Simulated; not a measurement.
# Layer-resolved density of states of 1T-PtSe₂ bilayer

The density of states of 1T-PtSe₂ bilayer, projected onto the atoms of each layer (r²SCAN-D4, 12 × 12 k-points in the plane). Symbols along the top name the layers, the dashed line is the valence edge. The brightest or darkest 1 % of values share one colour.

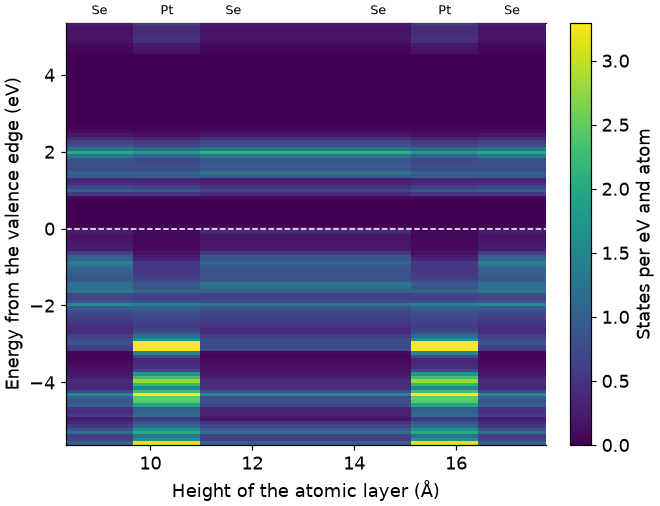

On this mesh of k-points the gap is 0.73 eV, and no layer has states in it. In the top 1 eV of the valence band the Se layers at 9.0 and 17.1 Å have the most states per atom (0.55 per eV), in the lowest 1 eV of the conduction band several layers, among them the Se one at 9.0 Å, (0.61). Spin–orbit coupling is left out.

Unless a measurement is named, the values are calculated.

The run (SCF, bands and DOS, r2SCAN-D4, PtSe2, 6 atoms, k-mesh 12×12×1, cutoff 500 eV) took 34 s on 8 threads of Arm Neoverse V1, shared host.
